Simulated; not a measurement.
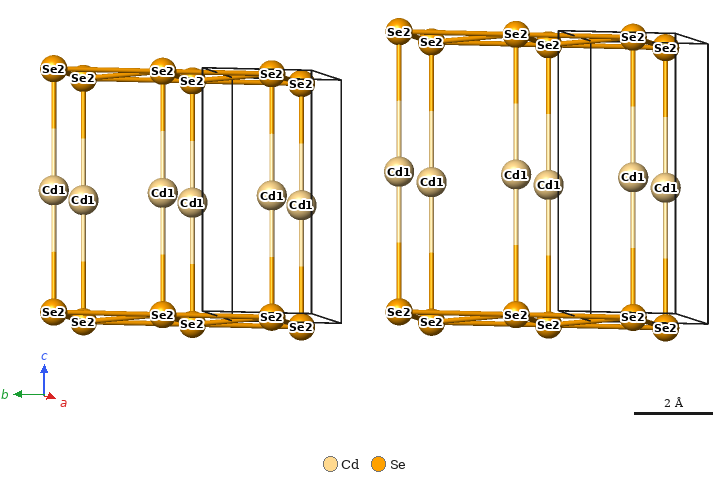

Two geometries of a crystal of CdSe (a generated structure, set up in Cmmm) (coarse preliminary run), drawn at one scale. One is the start of a relaxation, the other its converged end. The picture is a ball-and-stick view of the cell of the calculation, repeated 2 × 3 × 1 with one cell outlined, seen from a free direction.

Method: DFT PBE, scalar-relativistic, plane waves, PAW. Set-up: plane-wave cutoff 420 eV; k-point mesh 6 × 6 × 4; occupations gaussian; smearing width 0.1 eV; no spin polarisation; cell and atoms relaxed; force threshold 0.04 eV/Å; at most 70 steps.

> Which one is relaxed?

The left one is the relaxed one. The energy falls by 195 meV per atom in 4 accepted moves (5 points after the start). All forces vanish by symmetry, so only the cell relaxes. Pressure: −6.47 GPa at the start and 0.01 GPa at the end. At 1 point the geometry stayed and the basis and grid were re-selected for the new cell (energy shift of 1.1 meV per atom at most each time). The atoms keep their places relative to the cell (all moves are under 0.005 Å). The drawn cell changes as follows: a = b 3.136 → 2.917 Å (−7.0 %), c 7.278 → 6.321 Å (−13.1 %), γ 120.6° → 120.0°; the volume changes by −24.4 %. Near-neighbour distances that change, for instance: Cd1–Se2 3.639 → 3.161 Å, Se2–Se2 3.136 → 2.917 Å, Se2–Se2 (another image) 3.108 → 2.916 Å. The space group (tolerance 0.01 Å) goes from Cmmm (No. 65) to P6/mmm (No. 191). The run took 20 s on 1 thread of Arm Neoverse V1, with other jobs on the host, peak memory 0.36 GiB.
